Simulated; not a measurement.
# (GaAs)3(CdS)1 [001] superlattice, started as zinc blende: phonon inputs changed

Wanted: the effect of changed and faulty phonon settings on (GaAs)3(CdS)1 [001] superlattice, started as zinc blende.

Method: DFT PBE, scalar-relativistic, plane waves, PAW.

The structure was built from a prototype and need not be the compound's stable phase.

### Step 1. Starting point

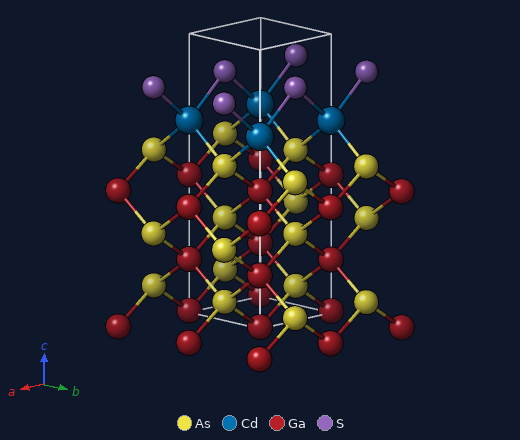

The starting structure, seen from a free direction (arsenic yellow, cadmium blue, gallium red, sulfur purple). 2×2×1 cells are drawn. Some periodic images of atoms are drawn too.

### Step 2. Linear response at the zone centre

The cell comes from relaxations at this level that are not shown. The zone centre is the only wavevector solved here; it holds the modes that light can see, as far as symmetry allows. No field response is asked, since the mesh shows no gap.

Contents of input.yaml:

```yaml
crystal:
  lattice:
    - [2.8789393319, 2.8789393319, 0.0]
    - [-2.9070277047, 2.9070277047, 0.0]
    - [0.0, 0.0, 11.6863068927]
  atoms:
    - { symbol: As, position: [0.5, 1.0, 0.1254372556] }
    - { symbol: As, position: [1.0, 0.5, 0.3697958665] }
    - { symbol: As, position: [0.5, 1.0, 0.6126792752] }
    - { symbol: Cd, position: [0.5, 0.5, 0.7474504788] }
    - { symbol: Ga, position: [0.0, 0.0, 0.0067761737] }
    - { symbol: Ga, position: [0.5, 0.5, 0.2493004717] }
    - { symbol: Ga, position: [0.0, 0.0, 0.4944401933] }
    - { symbol: S, position: [1.0, 0.5, 0.8941202852] }
kpoints:
  mp_grid: { grid: [12, 12, 4] }
hamiltonian:
  xc: pbe
scf:
  occupations: { method: methfessel_paxton, width: 0.2 }
output:
  eigenvalues: true
phonons:
  method: dfpt
```

Launch:

```console
> dft run input.yaml --threads 8 --pin off --max-ram 14336MiB --backend cpu --events-out ev --progress --plain --runs-dir out
```

Numbers of over 12 decimals in the logs are rounded to 6 here.

The log of the run:

```text
zone centre: on kpoints.mp_grid the ground state, and the responses unless they are solved on pairs of k-points, stand on 222 of the mesh's 576 k-points, reduced under 2 symmetry operations, with k and −k counted as one. Each operation leaves every solved displacement unchanged or reverses it
Engine: dft, aarch64-unknown-linux-gnu
Pseudopotentials: kind: paw
Pseudopotential: As, paw, valence charge 15, recommended cutoff 420 eV (normal), As.paw
Pseudopotential: Cd, paw, valence charge 20, recommended cutoff 420 eV (normal), Cd.paw
Pseudopotential: Ga, paw, valence charge 13, recommended cutoff 420 eV (normal), Ga.paw
Pseudopotential: S, paw, valence charge 6, recommended cutoff 420 eV (normal), S.paw
Functional definition: PBE
  parameter kappa = 0.804
  parameter beta = 0.066725
  exchange = pbe_x(kappa = kappa, mu = beta*pi^2/3)
  correlation = pbe_c(beta = beta)
Crystal: 8 atoms, lattice volume = 195.609 Å³
Basis set: ecut = 420 eV, 3831 PW (Γ), exchange–correlation on 60×60×160 points (8 copies of the dense FFT grid, shifted against one another)
Bands: 66, of which v1, the nominal top of the filled ones, is band 55 counted from 1 (54 counted from 0)
Symmetry: 4 space group operations
k-points: 222 of 576 (irreducible under 2 space group operations, time reversal used)
Non-local potential: As, projectors of the file, l = 0: 2, l = 1: 2, l = 2: 3, l = 3: 1
Non-local potential: Cd, projectors of the file, l = 0: 3, l = 1: 2, l = 2: 2, l = 3: 1
Non-local potential: Ga, projectors of the file, l = 0: 2, l = 1: 2, l = 2: 3, l = 3: 1
Non-local potential: S, projectors of the file, l = 0: 2, l = 1: 2, l = 2: 2
PAW form: soft (Blöchl's): semilocal exchange-correlation on the pseudo side does not see the compensation charge
PAW one-centre angular grid: As, 590 points (default); XC on 64 Gauss nodes
PAW one-centre angular grid: Cd, 590 points (default); XC on 64 Gauss nodes
PAW one-centre angular grid: Ga, 590 points (default); XC on 64 Gauss nodes
PAW one-centre angular grid: S, 110 points (default); XC on 64 Gauss nodes
Initial density: superposition of atomic densities (neutral atoms: chi_scale 0, normalization atom), corrected by the library's trained network
Initial wavefunctions: pseudopotential atomic-orbital guess
Functional: x = pbe(κ = 0.804, μ = 0.219515), c = pbe(β = 0.066725)
SCF iter   1: F=—  HF=-35076.910127 eV  |F-HF|=—  |Δ(HF+E_count)|=         —  Δρ=2.20e-3  dr2=4.71e-2  ethr=1.77e-3  ⟨swp⟩=5.6  Hψ=48252  notcnv=0
preconditioner: auto → LDOS  [metal: Δε(μ)=0.095 eV  Ē_g=13.459 eV  σ=0.200 eV  W_gap=0.38  n_scr=56 (ndim 8)  ℏωp=22.5 eV  f_vac=0.109  D(μ)=0.52/eV (n_scr^D=2)  β→1.0]
SCF iter   2: F=—  HF=-35076.918547 eV  |F-HF|=—  |Δ(HF+E_count)|=   8.42e-3  S|Δr|=    0.00e0  Δρ=2.18e-3  dr2=1.02e-1  ethr=4.29e-5  ⟨swp⟩=2.0  Hψ=21248  notcnv=0  defer=7
SCF iter   3: F=—  HF=-35076.906027 eV  |F-HF|=—  |Δ(HF+E_count)|=   1.25e-2  S|Δr|=    0.00e0  Δρ=7.88e-4  dr2=1.18e-2  ethr=4.29e-5  ⟨swp⟩=2.1  Hψ=17211  notcnv=0  defer=7
SCF iter   4: F=—  HF=-35076.904279 eV  |F-HF|=—  |Δ(HF+E_count)|=   1.75e-3  S|Δr|=    0.00e0  Δρ=2.10e-4  dr2=4.79e-4  ethr=1.07e-5  ⟨swp⟩=1.4  Hψ=16723  notcnv=0  defer=1
SCF iter   5: F=—  HF=-35076.904208 eV  |F-HF|=—  |Δ(HF+E_count)|=   7.18e-5  S|Δr|=    0.00e0  Δρ=6.38e-5  dr2=3.01e-5  ethr=4.35e-7  ⟨swp⟩=2.0  Hψ=16598  notcnv=0  defer=1
SCF iter   6: F=—  HF=-35076.904202 eV  |F-HF|=—  |Δ(HF+E_count)|=   5.23e-6  S|Δr|=    0.00e0  Δρ=2.40e-5  dr2=3.71e-6  ethr=2.74e-8  ⟨swp⟩=2.0  Hψ=21564  notcnv=0  defer=1
SCF iter   7: F=—  HF=-35076.904213 eV  |F-HF|=—  |Δ(HF+E_count)|=   1.05e-5  S|Δr|=    0.00e0  Δρ=6.43e-6  dr2=1.52e-7  ethr=3.38e-9  ⟨swp⟩=2.0  Hψ=20806  notcnv=0
SCF iter   8: F=—  HF=-35076.904213 eV  |F-HF|=—  |Δ(HF+E_count)|=   5.46e-8  S|Δr|=    0.00e0  Δρ=2.49e-6  dr2=1.29e-8  ethr=1.38e-10  ⟨swp⟩=2.0  Hψ=18090  notcnv=0
SCF iter   9: F=—  HF=-35076.904213 eV  |F-HF|=—  |Δ(HF+E_count)|=   2.16e-8  S|Δr|=    0.00e0  Δρ=9.57e-7  dr2=1.37e-9  ethr=1.18e-11  ⟨swp⟩=2.0  Hψ=21736  notcnv=0
SCF iter  10: F=—  HF=-35076.904213 eV  |F-HF|=—  |Δ(HF+E_count)|=   3.65e-9  S|Δr|=    0.00e0  Δρ=2.96e-7  dr2=2.36e-10  ethr=1.25e-12  ⟨swp⟩=2.0  Hψ=21740  notcnv=0
SCF iter  11: F=—  HF=-35076.904213 eV  |F-HF|=—  |Δ(HF+E_count)|=  1.60e-10  S|Δr|=    0.00e0  Δρ=1.01e-7  dr2=1.62e-11  ethr=1.00e-12  ⟨swp⟩=2.0  Hψ=19788  notcnv=0
SCF iter  12: F=-35076.904213 eV  HF=-35076.904213 eV  |F-HF|=0.00e0  |Δ(HF+E_count)|=  2.91e-11  S|Δr|=    0.00e0  Δρ=2.79e-8  dr2=2.48e-12  ethr=1.00e-12  ⟨swp⟩=9.9  Hψ=68859  notcnv=0
SCF 1 converged in 12 iterations: F = -35076.904213 eV  dr2 = 2.48e-12
  greatest PAW one-centre occupation: 1.000 electrons in one spin orbital (limit 2), on the Cd atom at site 3 (counted from 0), in its partial waves of l = 0
DFPT response loops at Γ: preconditioner auto → Kerker (q_TF=auto, 2.479 Å⁻¹) (partly filled bands, converged f_vac=0.104); β = 1.00, the filter's whole step (`scf.mixing.beta` (0.50) is not read by the response loops under this deck's `scf.mixing.preconditioner`; to damp them name `kerker` or `kerker_dos`, under which they read `scf.mixing.beta`, and type it under 1.00, their step now; both keys bind the ground state too); Broyden in place of MSR1
SCF converged after 12 iterations
Stability not checked: this state was not tested for a lower state beside it, because cold or Methfessel-Paxton smearing, or corrected tetrahedra, fill the levels in a way that the test cannot read (fill_not_monotonic; see scf.lower_state_search)
Free energy (F): -35076.904213 eV
Harris-Foulkes:  -35076.904213 eV  (|F-HF|=0.00e0)
Internal energy: -35076.902929 eV  (E = F + TS)
E sigma→0 (E₀):  -35076.903892 eV
Entropy (-TS):   -0.001284 eV (-0.161 meV/atom)
Fermi energy:    7.910985 eV
--- Per-component energies (eV) ---
  E_band       = -1510.281739
  E_kinetic    = 1264.571004
  E_local      = -16500.377640  (includes V_loc(G=0)·N_el)
  E_nonlocal   = -675.182006
  E_hartree    = 8101.841866
  E_xc         = -716.501121
  E_vxc        = -717.774314  (∫ρ·V_xc dr)
  E_paw        = -16157.075463  (= ΣΔE_a)
  E_vpaw       = -1085.202093  (= ΣTr[D̂ρ^β])
  E_aug_tail   = -0.000335  (compensation charges beyond the density's cutoff)
  E_ewald      = -10394.179233
  E_smearing   = -0.001284  (= −TS)
  E_closure    = 0.000000  (closes the sum)
  Σ components = -35076.904213   (vs F -35076.904213, Δ=0.00e0)
--- Band table (eV; the first three rows and the last of 222) ---
  k-point 0: bands = [... 51 lower, 6.2418, 6.7946, 7.1531, 7.3503, 7.8561, 8.8723, 8.9862, 9.6248, ... 7 higher]
  k-point 1: bands = [... 51 lower, 6.1793, 6.3114, 7.0529, 7.7877, 7.9420, 8.8888, 8.9703, 9.5797, ... 7 higher]
  k-point 2: bands = [... 51 lower, 6.3728, 6.3822, 6.9154, 7.7164, 8.3449, 8.9128, 8.9924, 9.4276, ... 7 higher]
  k-point 221: bands = [... 51 lower, 4.6804, 4.8246, 4.9450, 5.3865, 9.6437, 9.7318, 10.0094, 10.1864, ... 7 higher]
--- Phonons (Γ-DFPT): 16 representative perturbations + reference, on 222 of 576 k-points (Σ response iterations 59) ---
  k mesh reduced under 2 symmetry operations, with k and −k counted as one. Each operation leaves every solved displacement unchanged or reverses it
  ASR residual: 3.513e-5 → 0.000e0 eV/Å²; symmetrization residual: 1.173e-5 eV/Å²
  ASR residual per site (eV/Å²): 1.18e-5 1.22e-5 2.37e-5 2.14e-5 1.22e-5 7.70e-6 1.79e-5 3.51e-5
  Γ frequencies (cm⁻¹): 0.00 0.00 0.00 43.36 47.25 60.61 61.29 72.18 74.33 102.58 120.91 179.09 190.75 208.07 211.12 216.12 220.29 237.97 243.41 245.48 248.57 249.19 260.76 281.28
  non-analytic LO–TO correction: not included (Born effective charges unavailable; polar crystals: no LO–TO splitting at Γ)
```

The job ended after 12 min (8 threads of Arm Neoverse V2, shared host; peak memory 8.3 GiB).

Numbers from this step:

* volume per atom: 24.45 Å³
* gap on the k-mesh: 0 eV
* sum-rule residual before enforcement: 3.51e-5 eV/Å²
* point group: mm2
* highest optical mode at the zone centre (no LO-TO term): 281.3 cm⁻¹
* lowest optical zone-centre mode: 43.36 cm⁻¹

Patterns of degenerate modes are one choice out of their space. The modes at Γ (shares of kinetic energy by element, %):

| mode | frequency (cm⁻¹) | symmetry | As % | Cd % | Ga % | S % |
| --- | --- | --- | --- | --- | --- | --- |
| 1 | 0.0 | acoustic | 39 | 19 | 36 | 6 |
| 2 | 0.0 | acoustic | 39 | 19 | 36 | 6 |
| 3 | 0.0 | acoustic | 39 | 19 | 36 | 6 |
| 4 | 43.4 | B2 | 33 | 46 | 19 | 2 |
| 5 | 47.2 | B1 | 14 | 66 | 15 | 5 |
| 6 | 60.6 | B1 | 45 | 6 | 49 | 0 |
| 7 | 61.3 | B2 | 34 | 1 | 61 | 4 |
| 8 | 72.2 | B1 | 44 | 0 | 56 | 0 |
| 9 | 74.3 | B2 | 16 | 0 | 75 | 9 |
| 10 | 102.6 | A1 | 35 | 42 | 23 | 0 |
| 11 | 120.9 | A1 | 33 | 13 | 44 | 10 |
| 12 | 179.1 | A1 | 33 | 23 | 40 | 5 |
| 13 | 190.8 | B1 | 3 | 9 | 1 | 88 |
| 14 | 208.1 | B2 | 64 | 30 | 3 | 3 |
| 15 | 211.1 | B2 | 23 | 3 | 32 | 42 |
| 16 | 216.1 | A1 | 69 | 0 | 17 | 15 |
| 17 | 220.3 | B2 | 49 | 1 | 41 | 9 |
| 18 | 238.0 | B2 | 42 | 0 | 33 | 25 |
| 19 | 243.4 | A1 | 37 | 2 | 52 | 9 |
| 20 | 245.5 | B1 | 54 | 0 | 45 | 1 |
| 21 | 248.6 | A1 | 46 | 0 | 53 | 0 |
| 22 | 249.2 | B1 | 51 | 0 | 48 | 1 |
| 23 | 260.8 | B1 | 50 | 0 | 49 | 1 |
| 24 | 281.3 | A1 | 8 | 1 | 35 | 56 |

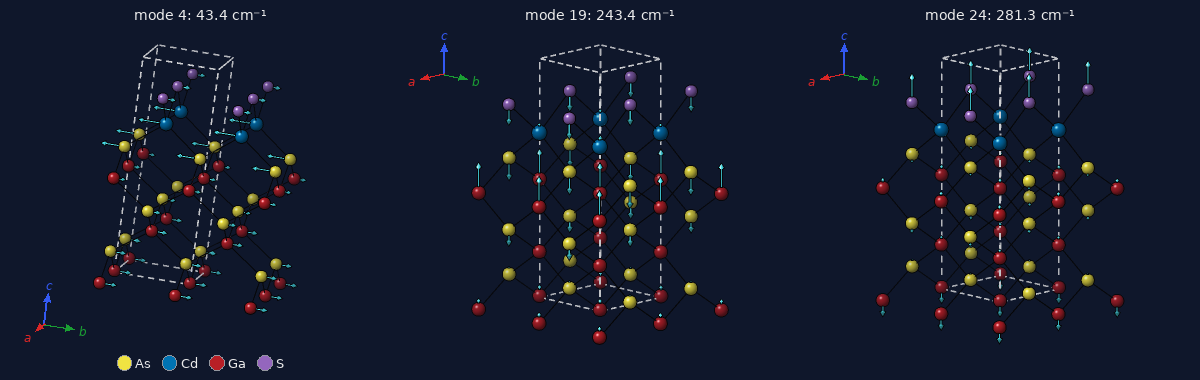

Displacement patterns of modes 4, 19 and 24 at Γ; arrows are exaggerated. 2×2×1 cells are drawn. Some periodic images of atoms are drawn too.

Before it was imposed, the acoustic sum rule was missed by 3.5e-5 eV/Å². Small misses are needed for a sound result but don't prove that mesh and cutoff are converged. The lowest optical mode is real, 43.4 cm⁻¹.

### Step 3. Test: a supercell key

The change under test: a supercell key. Against the base run the input also has a cap on SCF iterations.

input.yaml: that of step 2 with these lines changed.

```diff
@@ -20,2 +20,3 @@
   occupations: { method: methfessel_paxton, width: 0.2 }
+  max_iter: 50
 output:
@@ -24 +25,2 @@
   method: dfpt
+  supercell: [2, 2, 2]
```

The log of the run:

```text
Error: invalid value for `phonons.supercell`: set with method: dfpt — a finite-displacement knob: the key is read under method: fd alone, which displaces atoms in that supercell; dfpt displaces nothing. How far the force constants reach is set under fd by supercell's repeats or qmesh's divisions, and under dfpt by the divisions of qmesh, the mesh of wave vectors that it solves, the costly one; without qmesh dfpt forms no density of states and no thermodynamic sums. Remove supercell
```

Run time: 0.02 s. Hardware: 8 threads; peak memory 0.031 GiB.

The input was rejected at the start.

The program's message: “Error: invalid value for `phonons.supercell`: set with method: dfpt — a finite-displacement knob: the key is read under method: fd alone, which displaces atoms in that supercell; dfpt displaces nothin …”

The fault put into the input: a supercell asked of linear response.

### Step 4. Test: symmetry off

The change under test: symmetry off. The result should not change, only the cost.

input.yaml: that of step 3 with these lines changed.

```diff
@@ -14,2 +14,3 @@
     - { symbol: S, position: [1.0, 0.5, 0.8941202852] }
+  symmetry: { detect: false }
 kpoints:
@@ -20,3 +21,2 @@
   occupations: { method: methfessel_paxton, width: 0.2 }
-  max_iter: 50
 output:
@@ -25,2 +25 @@
   method: dfpt
-  supercell: [2, 2, 2]
```

The log of the run:

```text
Engine: dft, aarch64-unknown-linux-gnu
Pseudopotentials: kind: paw
Pseudopotential: As, paw, valence charge 15, recommended cutoff 420 eV (normal), As.paw
Pseudopotential: Cd, paw, valence charge 20, recommended cutoff 420 eV (normal), Cd.paw
Pseudopotential: Ga, paw, valence charge 13, recommended cutoff 420 eV (normal), Ga.paw
Pseudopotential: S, paw, valence charge 6, recommended cutoff 420 eV (normal), S.paw
Functional definition: PBE
  parameter kappa = 0.804
  parameter beta = 0.066725
  exchange = pbe_x(kappa = kappa, mu = beta*pi^2/3)
  correlation = pbe_c(beta = beta)
Crystal: 8 atoms, lattice volume = 195.609 Å³
Basis set: ecut = 420 eV, 3831 PW (Γ), exchange–correlation on 60×60×160 points (8 copies of the dense FFT grid, shifted against one another)
Bands: 66, of which v1, the nominal top of the filled ones, is band 55 counted from 1 (54 counted from 0)
Symmetry: 1 space group operations
k-points: 292 of 576 (time reversal used)
Non-local potential: As, projectors of the file, l = 0: 2, l = 1: 2, l = 2: 3, l = 3: 1
Non-local potential: Cd, projectors of the file, l = 0: 3, l = 1: 2, l = 2: 2, l = 3: 1
Non-local potential: Ga, projectors of the file, l = 0: 2, l = 1: 2, l = 2: 3, l = 3: 1
Non-local potential: S, projectors of the file, l = 0: 2, l = 1: 2, l = 2: 2
PAW form: soft (Blöchl's): semilocal exchange-correlation on the pseudo side does not see the compensation charge
PAW one-centre angular grid: As, 590 points (default); XC on 64 Gauss nodes
PAW one-centre angular grid: Cd, 590 points (default); XC on 64 Gauss nodes
PAW one-centre angular grid: Ga, 590 points (default); XC on 64 Gauss nodes
PAW one-centre angular grid: S, 110 points (default); XC on 64 Gauss nodes
Initial density: superposition of atomic densities (neutral atoms: chi_scale 0, normalization atom), corrected by the library's trained network
Initial wavefunctions: pseudopotential atomic-orbital guess
Functional: x = pbe(κ = 0.804, μ = 0.219515), c = pbe(β = 0.066725)
SCF iter   1: F=—  HF=-35076.910123 eV  |F-HF|=—  |Δ(HF+E_count)|=         —  Δρ=2.20e-3  dr2=4.72e-2  ethr=1.77e-3  ⟨swp⟩=5.6  Hψ=63378  notcnv=0
preconditioner: auto → LDOS  [metal: Δε(μ)=0.095 eV  Ē_g=13.459 eV  σ=0.200 eV  W_gap=0.38  n_scr=56 (ndim 8)  ℏωp=22.5 eV  f_vac=0.109  D(μ)=0.52/eV (n_scr^D=2)  β→1.0]
SCF iter   2: F=—  HF=-35076.918544 eV  |F-HF|=—  |Δ(HF+E_count)|=   8.42e-3  S|Δr|=    0.00e0  Δρ=2.18e-3  dr2=1.02e-1  ethr=4.29e-5  ⟨swp⟩=2.0  Hψ=27958  notcnv=0  defer=9
SCF iter   3: F=—  HF=-35076.906025 eV  |F-HF|=—  |Δ(HF+E_count)|=   1.25e-2  S|Δr|=    0.00e0  Δρ=7.88e-4  dr2=1.18e-2  ethr=4.29e-5  ⟨swp⟩=2.1  Hψ=22732  notcnv=0  defer=9
SCF iter   4: F=—  HF=-35076.904276 eV  |F-HF|=—  |Δ(HF+E_count)|=   1.75e-3  S|Δr|=    0.00e0  Δρ=2.10e-4  dr2=4.78e-4  ethr=1.07e-5  ⟨swp⟩=1.4  Hψ=21989  notcnv=0  defer=1
SCF iter   5: F=—  HF=-35076.904206 eV  |F-HF|=—  |Δ(HF+E_count)|=   6.99e-5  S|Δr|=    0.00e0  Δρ=6.38e-5  dr2=3.01e-5  ethr=4.35e-7  ⟨swp⟩=2.0  Hψ=21991  notcnv=0  defer=1
SCF iter   6: F=—  HF=-35076.904202 eV  |F-HF|=—  |Δ(HF+E_count)|=   4.05e-6  S|Δr|=    0.00e0  Δρ=2.40e-5  dr2=3.72e-6  ethr=2.74e-8  ⟨swp⟩=2.0  Hψ=28360  notcnv=0  defer=1
SCF iter   7: F=—  HF=-35076.904213 eV  |F-HF|=—  |Δ(HF+E_count)|=   1.05e-5  S|Δr|=    0.00e0  Δρ=6.43e-6  dr2=1.52e-7  ethr=3.38e-9  ⟨swp⟩=2.0  Hψ=27362  notcnv=0
SCF iter   8: F=—  HF=-35076.904213 eV  |F-HF|=—  |Δ(HF+E_count)|=   5.46e-8  S|Δr|=    0.00e0  Δρ=2.50e-6  dr2=1.29e-8  ethr=1.38e-10  ⟨swp⟩=2.0  Hψ=23792  notcnv=0
SCF iter   9: F=—  HF=-35076.904213 eV  |F-HF|=—  |Δ(HF+E_count)|=   2.16e-8  S|Δr|=    0.00e0  Δρ=9.57e-7  dr2=1.37e-9  ethr=1.17e-11  ⟨swp⟩=2.0  Hψ=28592  notcnv=0
SCF iter  10: F=—  HF=-35076.904213 eV  |F-HF|=—  |Δ(HF+E_count)|=   3.67e-9  S|Δr|=    0.00e0  Δρ=2.96e-7  dr2=2.36e-10  ethr=1.25e-12  ⟨swp⟩=2.0  Hψ=28597  notcnv=0
SCF iter  11: F=—  HF=-35076.904213 eV  |F-HF|=—  |Δ(HF+E_count)|=  1.53e-10  S|Δr|=    0.00e0  Δρ=1.01e-7  dr2=1.62e-11  ethr=1.00e-12  ⟨swp⟩=2.0  Hψ=26014  notcnv=0
SCF iter  12: F=-35076.904213 eV  HF=-35076.904213 eV  |F-HF|=7.28e-12  |Δ(HF+E_count)|=  3.64e-11  S|Δr|=    0.00e0  Δρ=2.79e-8  dr2=2.48e-12  ethr=1.00e-12  ⟨swp⟩=9.9  Hψ=90542  notcnv=0
SCF 1 converged in 12 iterations: F = -35076.904213 eV  dr2 = 2.48e-12
[...]
DFPT response loops at Γ: preconditioner auto → Kerker (q_TF=auto, 2.479 Å⁻¹) (partly filled bands, converged f_vac=0.104); β = 1.00, the filter's whole step (`scf.mixing.beta` (0.50) is not read by the response loops under this deck's `scf.mixing.preconditioner`; to damp them name `kerker` or `kerker_dos`, under which they read `scf.mixing.beta`, and type it under 1.00, their step now; both keys bind the ground state too); Broyden in place of MSR1
```

It took 25 min on 8 threads; peak memory 9.5 GiB.

The run was cut off at the time limit after its SCF cycle had converged; no result of it is taken.

The program's message: “Warning: RAYON”

### Step 5. What came out

| Item | Value |
| --- | --- |
| highest optical mode at the zone centre (no LO-TO term), base | 281 cm⁻¹ |
| lowest optical zone-centre mode, base | 43.4 cm⁻¹ |

**Reading.** With a supercell key the run was refused at the start: a supercell asked of linear response. With symmetry off the run was stopped at its time limit after 1490 s, which says nothing on the setting. With no gap, or one that is small against the smearing, the frequencies hang on the k mesh and the smearing, most of all near Kohn anomalies. A semilocal functional can close a gap that the real compound would have, so the metallic treatment may be an artefact of the level. The starting cell was built on a prototype and not taken from a measurement, so the phase need not exist. These are harmonic frequencies at zero temperature: anharmonic shifts, linewidths and thermal expansion are left out.

[Logs are printed without paths, hosts, clocks, repeated set-up lines and the standing remarks that a program may print on its own settings, such as how far it seeks lower states.]

[Hosts, paths, dates, database ids (printed as entryN), source tags and the programs' standing remarks are cut or masked in the printed files.]
